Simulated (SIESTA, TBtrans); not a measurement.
# Transport through 17 atomic layers of CdS(001), S-terminated, between Au(100) leads (relaxed at zero bias, lead layers held), part 2 of 3

Which level of theory is enough for the transmission of 17 atomic layers of CdS(001), S-terminated, between Au(100) leads (relaxed at zero bias, lead layers held)? The current runs along the third cell vector; the first and last atoms are layers of the leads.

SIESTA 5.4.2 and TBtrans 5.4.2; PBE, numerical atomic orbitals (DZP), PseudoDojo norm-conserving files converted to PSML; other levels are named step by step (the session's first sound run).

So far. Step 2 (Relaxation with the leads held): The path lists 9 of the run's 10 geometries; the energy of the last one is missing from the table. From the first geometry to the last the energy changes by -1.20 eV. Step 3 (Bulk run of the lead): SIESTA lists orbital radii in bohr. The longest on the lead's atoms, 6.13 bohr, is 3.24 Å, so two such orbitals overlap up to 6.49 Å; the nearest atoms of layers two apart are 10.63 Å apart.

### 4. Self-consistent junction, 0 V, case PBE, DZP, periodic

This step: PBE, numerical atomic orbitals (DZP), PseudoDojo norm-conserving files converted to PSML; periodic run of the junction (SIESTA 5.4.2).

System of this step: 17 atomic layers of CdS(001), S-terminated, between Au(100) leads as built, then relaxed. The cell holds 43 atoms: 26 Au, 9 S and 8 Cd. Cell: a = 4.170 Å, b = 4.170 Å, c = 51.656 Å, α = 90.0°, β = 90.0°, γ = 90.0°. Regions: left electrode layer, 8 atoms (8 Au); scattering region, 27 atoms (10 Au, 9 S and 8 Cd); right electrode layer, 8 atoms (8 Au). The structure's axis is c.

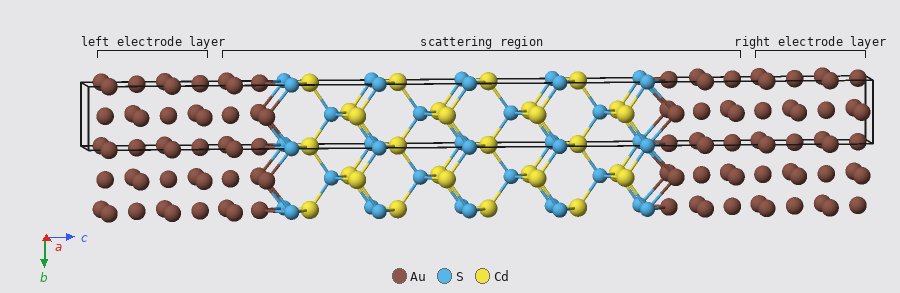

The cell of this step (gold brown, sulfur blue, cadmium yellow). 1×2×1 cells are drawn. Some periodic images of atoms are drawn too.

The junction runs as a periodic cell, and its Hamiltonian is saved for the transmission.

DEV.fdf reads:

```
SystemLabel DEV
NumberOfAtoms 43
NumberOfSpecies 3
%block ChemicalSpeciesLabel
  1 79 Au
  2 16 S
  3 48 Cd
%endblock ChemicalSpeciesLabel
LatticeConstant 1.0 Ang
%block LatticeVectors
  4.170000 0.000000 0.000000
  0.000000 4.170000 0.000000
  0.000000 0.000000 51.656233
%endblock LatticeVectors
AtomicCoordinatesFormat Ang
%block AtomicCoordinatesAndAtomicSpecies
  0.000000 0.000000 1.042500 1
  2.085000 2.085000 1.042500 1
  2.085000 0.000000 3.127500 1
  0.000000 2.085000 3.127500 1
  0.000000 0.000000 5.212500 1
  2.085000 2.085000 5.212500 1
  2.085000 0.000000 7.297500 1
  0.000000 2.085000 7.297500 1
  -0.000000 -0.000000 9.297359 1
  2.085000 2.085000 9.296367 1
  2.085000 0.000000 11.218831 1
  -0.000000 2.085000 11.417709 1
  -0.000000 0.000000 13.074537 2
  2.085000 -0.000000 14.520905 3
  2.085000 2.085000 15.942071 2
  0.000000 2.085000 17.386735 3
  -0.000000 0.000000 18.840624 2
  2.085000 0.000000 20.316536 3
  2.085000 2.085000 21.798680 2
  -0.000000 2.085000 23.292748 3
  0.000000 0.000000 24.786168 2
  2.085000 -0.000000 26.280211 3
  2.085000 2.085000 27.773504 2
  0.000000 2.085000 29.256430 3
  -0.000000 -0.000000 30.731539 2
  2.085000 -0.000000 32.185111 3
  2.085000 2.085000 33.630658 2
  0.000000 2.085000 35.052772 3
  0.000000 0.000000 36.503530 2
  2.085000 0.000000 38.166389 1
  0.000000 2.085000 38.372054 1
  -0.000000 -0.000000 40.310099 1
  2.085000 2.085000 40.313884 1
  2.085000 0.000000 42.343688 1
  -0.000000 2.085000 42.340588 1
  0.000000 0.000000 44.358733 1
  2.085000 2.085000 44.358733 1
  2.085000 0.000000 46.443733 1
  0.000000 2.085000 46.443733 1
  0.000000 0.000000 48.528733 1
  2.085000 2.085000 48.528733 1
  2.085000 0.000000 50.613733 1
  0.000000 2.085000 50.613733 1
%endblock AtomicCoordinatesAndAtomicSpecies
XC.Functional GGA
XC.Authors PBE
PAO.BasisSize DZP
PAO.EnergyShift 0.01 Ry
PAO.SplitNorm 0.15
Mesh.Cutoff 300 Ry
ElectronicTemperature 300 K
Spin non-polarized
MaxSCFIterations 200
SCF.MustConverge true
SCF.DM.Tolerance 0.0001
SCF.H.Tolerance 0.001 eV
SCF.Mixer.Method Pulay
SCF.Mixer.Weight 0.05
SCF.Mixer.History 10
WriteMullikenPop 1
%block kgrid.MonkhorstPack
  6 0 0 0.0
  0 6 0 0.0
  0 0 2 0.0
%endblock kgrid.MonkhorstPack
%block TS.Elecs
  Left
  Right
%endblock TS.Elecs
%block TS.Elec.Left
  HS ELEC.TSHS
  DM-init bulk
  chemical-potential Left
  semi-inf-direction -A3
  electrode-position 1
  bulk true
  Eta 0.0001 eV
  Out-of-core true
  tbt.Out-of-core false
%endblock TS.Elec.Left
%block TS.Elec.Right
  HS ELEC.TSHS
  DM-init bulk
  chemical-potential Right
  semi-inf-direction +A3
  electrode-position end -1
  bulk true
  Eta 0.0001 eV
  Out-of-core true
  tbt.Out-of-core false
%endblock TS.Elec.Right
%block TS.ChemPots
  Left
  Right
%endblock TS.ChemPots
%block TS.ChemPot.Left
  mu V/2
  contour.eq
    begin
      C-Left
      T-Left
    end
%endblock TS.ChemPot.Left
%block TS.Contour.C-Left
  part circle
  from -130.0 eV + V/2 to -10 kT + V/2
  points 40
  method g-legendre
%endblock TS.Contour.C-Left
%block TS.Contour.T-Left
  part tail
  from prev to inf
  points 10
  method g-fermi
%endblock TS.Contour.T-Left
%block TS.ChemPot.Right
  mu -V/2
  contour.eq
    begin
      C-Right
      T-Right
    end
%endblock TS.ChemPot.Right
%block TS.Contour.C-Right
  part circle
  from -130.0 eV - V/2 to -10 kT - V/2
  points 40
  method g-legendre
%endblock TS.Contour.C-Right
%block TS.Contour.T-Right
  part tail
  from prev to inf
  points 10
  method g-fermi
%endblock TS.Contour.T-Right
TS.Elecs.Neglect.Principal true
TS.Contours.Eq.Pole 2.5 eV
%block TS.Contours.nEq
  neq
%endblock TS.Contours.nEq
%block TS.Contour.nEq.neq
  part line
  from -|V|/2 - 5 kT to |V|/2 + 5 kT
  delta 0.02 eV
  method mid-rule
%endblock TS.Contour.nEq.neq
Diag.ParallelOverK true
SaveElectrostaticPotential true
DM.UseSaveDM true
SolutionMethod diagon
TS.HS.Save true
```

The run is started by

```sh
$ OMP_NUM_THREADS=1 mpirun -n 4 siesta DEV.fdf > periodic.scf0.out
```

Output:

```text
[set-up: chosen lines alone; mixer, timer, moment and ruler lines and repeats of a warning are left out throughout]
                           *  WELCOME TO SIESTA  *
reinit: Reading from file DEV.fdf
reinit: System Label: DEV
Semicore shell(s) with  8 electrons included in the valence for Au
Semicore shell(s) with  8 electrons included in the valence for Cd
# WARNING: This information might be incomplete!
siesta: System type = bulk
initatomlists: Number of atoms, orbitals, and projectors:     43   763   956
redata: Spin configuration                          = none
redata: Mesh Cutoff                                 =   300.0000 Ry
redata: Max. number of SCF Iter                     =      200
Total number of electrons:   708.000000
siesta: k-grid: Number of k-points = 46
Attempting to read DM from file... Failed...
InitMesh: MESH = 48 x 48 x 540 = 1244160
InitMesh: Mesh cutoff (required, used) =   300.000   302.026 Ry
[...]
iscf     Eharris(eV)        E_KS(eV)     FreeEng(eV)     dDmax    Ef(eV) dHmax(eV)
   scf:    1  -142430.649100  -144587.351563  -144587.389771  1.759104 -0.043264230.781155
   scf:    2   332676.765262     6405.817949     6405.749776 18.750544  0.772675**********
   scf:    3  -136561.694397  -145413.516559  -145413.542722 18.818014 -0.471585112.141673
   scf:    4  -145553.999686  -145514.070438  -145514.097667  0.734482 -0.594473 85.991682
   scf:    5  -145552.303743  -145560.200656  -145560.230477  0.182862 -0.774046 68.534063
   scf:    6  -145615.022891  -145603.414379  -145603.443799  0.129899 -0.843575 40.159639
   scf:    7  -145692.621757  -145659.462603  -145659.484681  0.206642 -1.397482  9.879557
   scf:    8  -145689.759400  -145678.243196  -145678.255670  0.239547 -1.932790  8.592333
   scf:    9  -145683.757907  -145681.856125  -145681.866601  0.126677 -2.173381  4.179041
   scf:   10  -145682.129885  -145682.575930  -145682.587226  0.093379 -2.196727  2.865750
   scf:   11  -145682.892015  -145682.812397  -145682.824188  0.037022 -2.161658  2.155090
   scf:   12  -145682.958013  -145682.920324  -145682.931832  0.020490 -2.217749  0.848836
   scf:   13  -145682.953004  -145682.942239  -145682.953690  0.009072 -2.243048  0.772086
   scf:   14  -145682.922212  -145682.937529  -145682.949292  0.005246 -2.255422  1.075350
   scf:   15  -145682.955689  -145682.948690  -145682.960441  0.003805 -2.268848  0.733221
   scf:   16  -145682.943359  -145682.946412  -145682.958190  0.001250 -2.268946  0.795153
   scf:   17  -145682.955288  -145682.954076  -145682.965964  0.010745 -2.329011  0.341157
   scf:   18  -145682.956745  -145682.955582  -145682.967420  0.002323 -2.326275  0.284557
   scf:   19  -145682.958815  -145682.957919  -145682.969667  0.001801 -2.331665  0.053818
   scf:   20  -145682.958180  -145682.958070  -145682.969806  0.000607 -2.330856  0.021765
   scf:   21  -145682.958205  -145682.958145  -145682.969887  0.000378 -2.330352  0.022962
   scf:   22  -145682.958241  -145682.958200  -145682.969946  0.000374 -2.329606  0.008573
   scf:   23  -145682.958267  -145682.958235  -145682.969982  0.000218 -2.329561  0.006569
   scf:   24  -145682.958309  -145682.958276  -145682.970017  0.000346 -2.328788  0.006638
   scf:   25  -145682.958292  -145682.958285  -145682.970027  0.000145 -2.328877  0.003506
   scf:   26  -145682.958306  -145682.958296  -145682.970036  0.000190 -2.328671  0.002263
   scf:   27  -145682.958300  -145682.958298  -145682.970038  0.000041 -2.328568  0.002703
   scf:   28  -145682.958302  -145682.958300  -145682.970039  0.000045 -2.328256  0.002058
   scf:   29  -145682.958301  -145682.958301  -145682.970039  0.000036 -2.328117  0.001270
   scf:   30  -145682.958300  -145682.958300  -145682.970040  0.000029 -2.328048  0.000449
SCF Convergence by DM+H criterion
max |DM_out - DM_in|         :     0.0000286365
max |H_out - H_in|      (eV) :     0.0004488207
SCF cycle converged after 30 iterations
[...]
siesta: E_KS(eV) =          -145682.9583
[...]
Max    0.429750    constrained
[...]
siesta: Final energy (eV):
siesta:  Band Struct. =  -22905.550890
siesta:       Kinetic =   44436.654724
siesta:       Hartree =  376093.270305
siesta:         Edftu =       0.000000
siesta:       Eso     =       0.000000
siesta:    Ext. field =       0.000000
siesta:         Exch. =  -23052.340107
siesta:         Corr. =   -1425.527666
siesta:     Bulk bias =       0.000000
siesta:   Exch.-corr. =  -24477.867773
siesta:  Ion-electron = -800966.169677
siesta:       Ion-ion =  259231.154121
siesta:       Ekinion =       0.000000
siesta: D3 dispersion =       0.000000
siesta:         Total = -145682.958300
siesta:         Fermi =      -2.328048
[...]
WARNING: BASIS_ENTHALPY and BASIS_HARRIS_ENTHALPY files are deprecated. They will be removed in future releases.
[...]
Job completed
Job completed
```

Run time: 10 min. Hardware: 4 MPI ranks of Arm Neoverse V2, shared host; peak memory 1.4 GiB.

This step gave:

- free energy: -145682.9700 eV
- Fermi energy: -2.328 eV
- orbitals: 763
- lead step: -0.02549 eV

This run is periodic; the leads' self-energies come in only at the next step. Counted from each run's Fermi level, the end layer's on-site energies lie 0.025 eV from those of the bulk electrode, a small step on average.

### 5. Transmission at zero bias, case PBE, DZP, periodic

This step: PBE, numerical atomic orbitals (DZP), PseudoDojo norm-conserving files converted to PSML; Hamiltonian of the periodic cell between leads' self-energies (TBtrans 5.4.2).

T(E) comes from the Green function of the saved Hamiltonian with both leads attached, energy by energy.

TBT.fdf reads:

```
TS.Voltage 0 eV
TBT.HS DEV.TSHS
%block TBT.k
  12 0 0 0.0
  0 12 0 0.0
  0 0 1 0.0
%endblock TBT.k
%block TBT.Contour.line
  from -1.02 eV to 1.02 eV
  delta 0.04 eV
  method mid-rule
%endblock TBT.Contour.line
TBT.T.Bulk true
TBT.DOS.Gf true
TBT.T.Eig 0
TBT.Elecs.Eta 0.0001 eV
%include DEV.fdf
```

The run is started by

```sh
$ OMP_NUM_THREADS=1 mpirun -n 4 tbtrans TBT.fdf > periodic.tbt0.out
```

Output:

```text
[set-up: chosen lines alone; mixer, timer, moment and ruler lines and repeats of a warning are left out throughout]
                           *  WELCOME TO TBtrans  *
reinit: Reading from file TBT.fdf
reinit: System Label: DEV
tbt: Number of transport k-points = 74
tbt: Electronic temperature (reference)             =  300.0000 K
tbt: No applied bias
tbt:           >> Electrodes <<
tbt: >> Left
tbt:   Chemical shift                               =    0.000000 eV
tbt:   Electronic temperature                       =  300.000000 K
tbt:   Electrode self-energy imaginary Eta          =  0.1000E-03 eV
tbt: >> Right
tbt:   Chemical shift                               =    0.000000 eV
tbt:   Electronic temperature                       =  300.000000 K
tbt:   Electrode self-energy imaginary Eta          =  0.1000E-03 eV
ts:              >> TBtrans contour <<
 Left principal cell is perfect!
 Right principal cell is perfect!
Region (27): [A]-device
  [ 9 -- 35 ]
  [ 1 -- 8 ]
  [ 9 -- 14 ]
  [ 36 -- 43 ]
  [ 30 -- 35 ]
Region (6): [TRI] device region
tbt: [memory] sum of electrode and sparse: 10.313 MB
tbt: Estimated file size of DEV.TBT.nc: 11.038 MB
[...]
Currents (ensure entire Fermi function window):
Left -> Right, V [V] / I [A]:  0.00000     V /  0.00000     A
Left -> Right, V [V] / P [W]:  0.00000     V /  0.00000     W
```

It took 5.2 min on 4 MPI ranks; peak memory 0.23 GiB.

Numbers from this step:

| Item | Value |
| --- | --- |
| transmission at the Fermi level | 3.22e-4 |
| open channels of the lead | 1.923 |
| conductance | 3.40e-4 G₀ |
| conductance per area | 1.51e11 S/m² |
| thermopower | -41.31 μV/K |

One spin. Transmission against energy, zero at the Fermi level:

```tsv
energy (eV)	transmission
-1.000	6.8e-4
-0.880	5.1e-4
-0.760	2.2e-4
-0.640	1.5e-4
-0.520	1.3e-4
-0.400	1.2e-4
-0.280	1.3e-4
-0.160	1.7e-4
-0.040	2.7e-4
0.000	3.2e-4
0.040	4.0e-4
0.160	9.4e-4
0.280	0.00330
0.400	0.00756
0.520	0.00852
0.640	0.0280
0.760	0.0159
0.840	0.0401
0.880	0.0297
1.000	0.0296
```

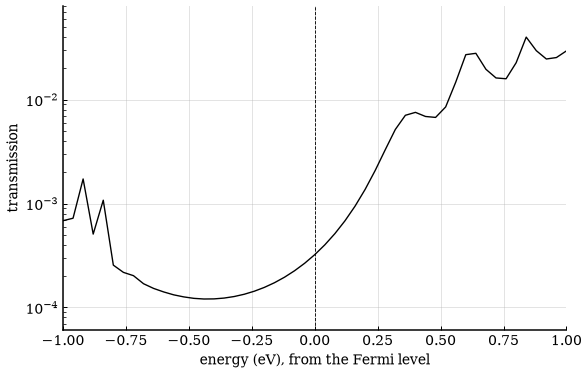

Transmission, plotted against energy.

At the mean Fermi level; k in fractions of b1, b2. Transmission by k, the first 40 of 74 rows:

```tsv
k1	k2	weight	t
-0.4167	0	0.01389	5.69e-6
-0.3333	0	0.01389	4.68e-6
-0.25	0	0.01389	4.70e-6
-0.1667	0	0.01389	8.29e-6
-0.08333	0	0.01389	0.001432
0	0	0.006944	0.0404
0.5	0	0.006944	5.04e-6
-0.4167	0.08333	0.01389	8.67e-7
-0.3333	0.08333	0.01389	7.21e-7
-0.25	0.08333	0.01389	1.09e-6
-0.1667	0.08333	0.01389	1.19e-6
-0.08333	0.08333	0.01389	2.91e-5
0	0.08333	0.01389	0.001433
0.08333	0.08333	0.01389	2.91e-5
0.1667	0.08333	0.01389	1.19e-6
0.25	0.08333	0.01389	1.09e-6
0.3333	0.08333	0.01389	7.21e-7
0.4167	0.08333	0.01389	8.67e-7
0.5	0.08333	0.01389	7.76e-7
-0.4167	0.1667	0.01389	5.83e-10
-0.3333	0.1667	0.01389	3.62e-9
-0.25	0.1667	0.01389	1.35e-8
-0.1667	0.1667	0.01389	3.59e-8
-0.08333	0.1667	0.01389	1.26e-6
0	0.1667	0.01389	8.38e-6
0.08333	0.1667	0.01389	1.26e-6
0.1667	0.1667	0.01389	3.59e-8
0.25	0.1667	0.01389	1.35e-8
0.3333	0.1667	0.01389	3.62e-9
0.4167	0.1667	0.01389	5.83e-10
0.5	0.1667	0.01389	4.67e-11
-0.4167	0.25	0.01389	1.98e-10
-0.3333	0.25	0.01389	3.51e-10
-0.25	0.25	0.01389	6.39e-10
-0.1667	0.25	0.01389	1.29e-8
-0.08333	0.25	0.01389	1.05e-6
0	0.25	0.01389	4.65e-6
0.08333	0.25	0.01389	1.05e-6
0.1667	0.25	0.01389	1.29e-8
0.25	0.25	0.01389	6.39e-10
```

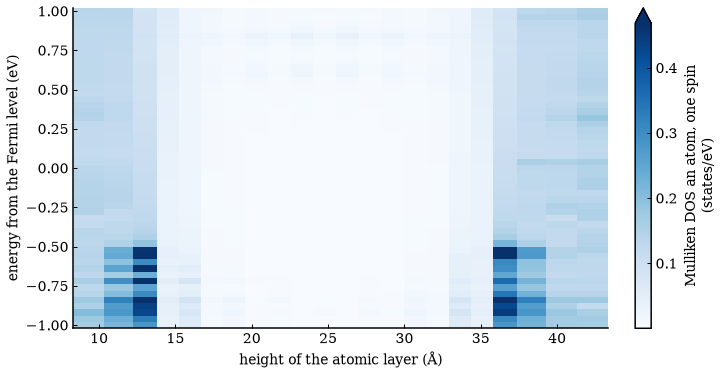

Mulliken DOS an atom, one spin over height of the atomic layer and energy from the Fermi level.

One spin. The open channels of the lead by energy, zero at the Fermi level:

```tsv
energy (eV)	open channels of the lead
-1.000	1.62
-0.920	1.62
-0.800	1.62
-0.720	1.67
-0.600	1.70
-0.520	1.76
-0.400	1.78
-0.320	1.76
-0.200	1.81
-0.120	1.87
0.000	1.92
0.120	1.87
0.200	1.92
0.320	1.98
0.400	1.98
0.480	1.92
0.600	1.98
0.720	2.01
0.800	2.06
0.880	2.06
1.000	2.15
```

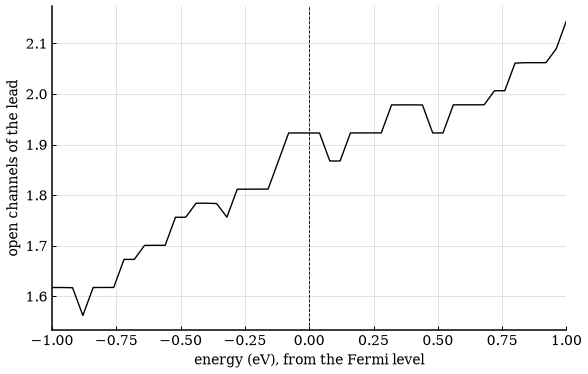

Open channels of the lead against energy.

One spin; device region. Table of density of states, device by energy, zero at the Fermi level; read off at these points:

```tsv
energy (eV)	density of states, device (states/eV)
-1.000	2.70
-0.920	3.44
-0.880	3.08
-0.840	3.86
-0.760	2.22
-0.720	3.09
-0.640	2.68
-0.560	3.09
-0.520	3.07
-0.400	1.73
-0.280	1.78
-0.160	1.69
-0.040	1.71
0.000	1.70
0.040	1.79
0.160	1.55
0.280	1.66
0.400	1.68
0.520	1.64
0.640	1.72
0.760	1.65
0.880	1.76
1.000	1.84
```

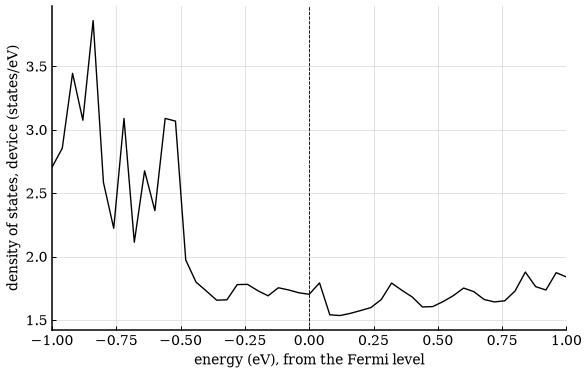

Density of states, device against energy.

The conductance is 3.4e-4 G0. The thermopower is negative, since T(E) rises through the Fermi level. A single transverse k-point gives 87 % of T at the Fermi level, so the value hangs on the mesh. By hand: With G0 = 2e²/h = 77.48 µS, G = 3.4e-4 × 77.48 µS = 0.0263 µS, a resistance of 38.0 MΩ a cell. Mott's formula S = −(π²k²T/3e) d ln T/dE has the factor 7.33 µV/K × eV at 300 K; T(−0.05 eV) = 2.56e-4 and T(+0.05 eV) = 4.29e-4 give a slope of 5.15 per eV and S ≈ -37.7 µV/K, against -41.3 from the full integral. Per area that is a resistance of 6.60 Ω µm². The largest transmission lies at normal incidence, 0.040.

### 6. The junction at zero bias, case basis SZP

This step: PBE, numerical atomic orbitals (SZP), PseudoDojo norm-conserving files converted to PSML; periodic run of the junction (SIESTA 5.4.2).

Changed here: basis SZP. A smaller basis is cheaper as a rule and a larger one more complete; the conductance shows what that is worth. The electrode was run again at this level first.

Edit DEV.fdf of step 4 so:

```diff
@@ -62,3 +62,3 @@
 XC.Authors PBE
-PAO.BasisSize DZP
+PAO.BasisSize SZP
 PAO.EnergyShift 0.01 Ry
```

The run is started by

```sh
$ OMP_NUM_THREADS=1 mpirun -n 4 siesta DEV.fdf > szp.scf0.out
```

Output:

```text
[...]
initatomlists: Number of atoms, orbitals, and projectors:     43   523   956
siesta: k-grid: Number of k-points = 46
Attempting to read DM from file... Failed...
InitMesh: MESH = 48 x 48 x 540 = 1244160
[...]
iscf     Eharris(eV)        E_KS(eV)     FreeEng(eV)     dDmax    Ef(eV) dHmax(eV)
[...]
scf:   26  -145668.602099  -145668.602099  -145668.611581  0.000013 -2.230931  0.002326
   scf:   27  -145668.602099  -145668.602099  -145668.611582  0.000010 -2.230960  0.002126
   scf:   28  -145668.602101  -145668.602100  -145668.611582  0.000032 -2.231057  0.001723
   scf:   29  -145668.602101  -145668.602100  -145668.611583  0.000024 -2.231161  0.000899
[...]
SCF Convergence by DM+H criterion
max |DM_out - DM_in|         :     0.0000235444
max |H_out - H_in|      (eV) :     0.0008986959
SCF cycle converged after 29 iterations
siesta:         Total = -145668.602100
siesta:         Fermi =      -2.231161
Job completed
```

It took 3.3 min on 4 MPI ranks; peak memory 1.2 GiB.

This step gave:

```yaml
free_energy: -145668.6116 eV
fermi_energy: -2.231 eV
orbitals: 523
lead_step: -0.02537 eV
```

Counted from each run's Fermi level, the end layer's on-site energies lie 0.025 eV from those of the bulk electrode, a small step on average. The largest force on an atom between the electrode layers is 0.48 eV/Å.

(Continued in part 3 of 3.)

[Logs are printed without paths, hosts, clocks, repeated set-up lines and the standing remarks that a program may print on its own settings, such as how far it seeks lower states.]

[Hosts, paths, dates, database ids (printed as entryN), source tags and the programs' standing remarks are cut or masked in the printed files.]

[The hand estimate by Mott's formula is printed only where it lies within 25 % of the full integral.]
